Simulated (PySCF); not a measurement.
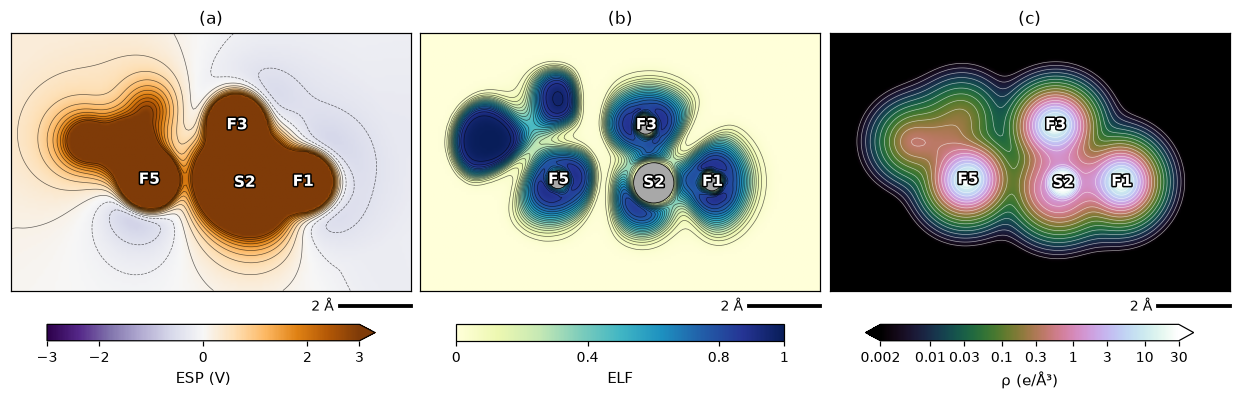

*F2S···CH3F (SMILES FSF.CF). (a) electrostatic potential; (b) electron localisation function; (c) total electron density on the plane of atoms F1, S2 and F3. Grey discs cover the atomic cores in the ELF map.*

Geometry: PBE0-D3(BJ)/def2-SVPD.

These are results of PySCF 2.14.0, wB97M-D3(BJ)/def2-TZVPD, SCF density, gas phase, not measurements.

```
atom    x (Å)    y (Å)    z (Å)
   F  -1.1368  -0.7361  -0.2367
   S  -0.4693   0.6445   0.3136
   F   1.0662   0.2982  -0.1010
   C   1.9815   2.6992   1.8643
   F   0.7529   2.8409   1.2357
   H   2.5774   1.9675   1.3039
   H   1.8091   2.3478   2.8901
   H   2.4780   3.6782   1.8707
```

**Interpret the plot.**

- The plane passes through F and S nuclei.
- S2···F5 (2.68 Å): the density falls to about 0.11 e/Å³ on the way; the ELF dips to about 0.05 between them.
- S–F (1.63 Å): ρ is about 1.4 e/Å³ halfway, with its minimum of 1.3 e/Å³ about 0.7 Å from S; the ELF peaks at about 0.80 between the atoms, as expected for a polar covalent bond.
- The ELF also peaks beside S2, F1, F5 and F3, away from the bonds: lone-pair regions.
- Outside the dense part of the complex the potential is most negative (−0.7 V) near F5.

The PySCF run behind this (8 atoms in its input) took 38 s of wall time on one thread of Intel Xeon 6975P-C, with a peak memory of 0.64 GiB. The host was shared with other jobs.
